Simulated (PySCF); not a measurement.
## Electronic structure of C7H14O2Si in real space

```xyz
24

C     2.6383   -0.3107   -1.3286
C     1.9587    0.8212   -1.1803
C     1.0739    1.1657   -0.0743
C     0.4605    2.3515   -0.0763
C     0.8485    0.1725    1.0197
Si   -0.4275   -1.1739    0.5525
O     0.0701   -2.1309   -0.6812
O    -0.5090   -2.1611    1.8445
C    -2.1265   -0.4013    0.1519
C    -2.2270    0.1838   -1.2552
H     3.2745   -0.4704   -2.1831
H     2.5979   -1.1132   -0.6130
H     2.0540    1.5921   -1.9364
H    -0.2021    2.6496    0.7180
H     0.6005    3.0636   -0.8728
H     0.4909    0.6926    1.9065
H     1.7892   -0.3052    1.2894
H     0.3380   -1.7332   -1.5054
H    -0.6944   -3.0869    1.7098
H    -2.3585    0.3828    0.8727
H    -2.9030   -1.1598    0.2698
H    -3.2105    0.6192   -1.4223
H    -1.4810    0.9612   -1.4014
H    -2.0676   -0.5896   -2.0033
```

Geometry: GFN2-xTB.

Theory: PySCF 2.14.0, PBE0/pcSseg-1, SCF density, gas phase, non-relativistic.

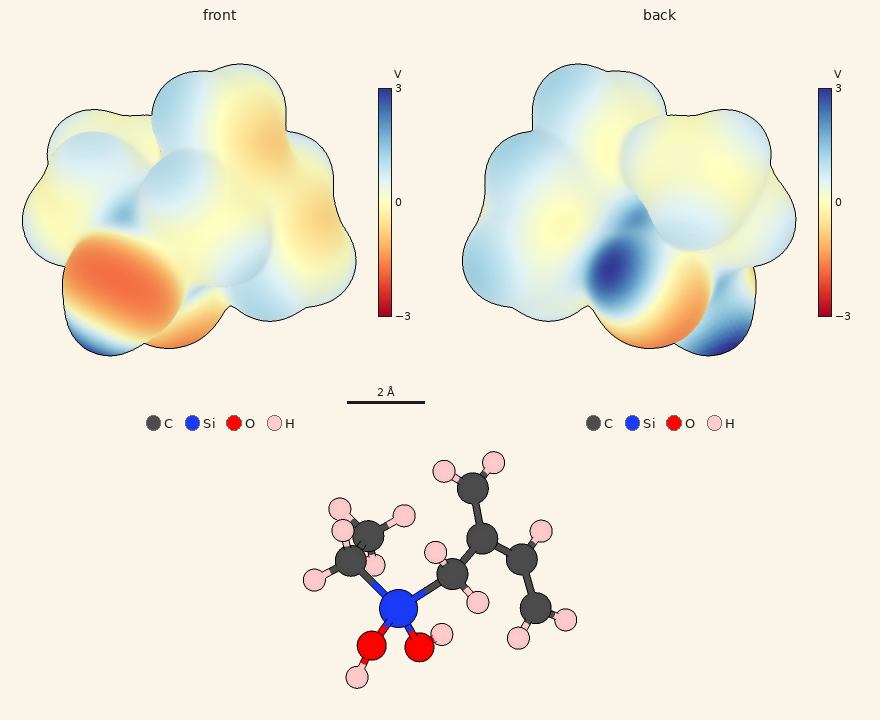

Figure 1. The molecular electrostatic potential painted on the density surface at 0.004 e/bohr³, seen from the front and from behind; the colour scale runs from red (negative) to blue (positive). The bare structure is drawn below in the same view.

> Where is the surface potential most negative and most positive?

The most negative region (about −1.8 V) lies over O8, the most positive (about +2.9 V) over H18 and H19. O8 is a likely acceptor of a hydrogen bond.

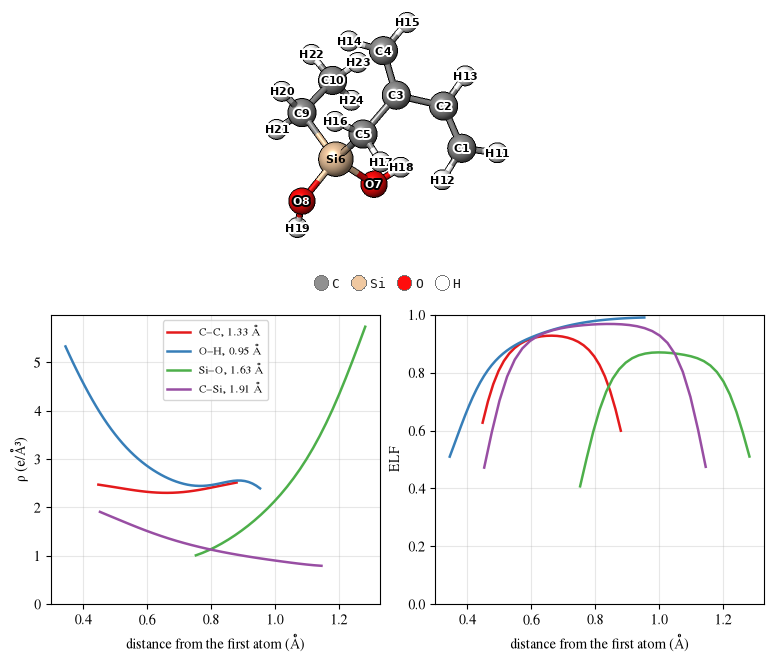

Figure 2. Electron density and ELF along straight lines between neighbouring atoms. The curves leave out the atomic cores. The structure is drawn too.

> What kind of bonding do the profiles show?

C–C (1.33 Å): ρ is about 2.3 e/Å³ halfway; the ELF peaks at about 0.95 between the atoms: a multiple bond.
O–H (0.95 Å): ρ is about 3.7 e/Å³ halfway; the ELF climbs to about 1 towards the hydrogen, as it does in any bond to H: an ordinary covalent bond to hydrogen.
Si–O (1.63 Å): the density is about 1.2 e/Å³ at the midpoint; the ELF peaks at about 0.85 between the atoms; a short, strongly polar bond.
C–Si (1.91 Å): ρ at the midpoint is about 0.95 e/Å³; the ELF peaks at about 0.95 between the atoms, as expected for a shared electron pair.

Cost: the PBE0/pcSseg-1 NMR shielding run behind this (24 atoms in its input) took 2.2 min of wall time on one thread of Arm Neoverse N1, with a peak memory of 1.1 GiB. The host was shared, so the time is rough.
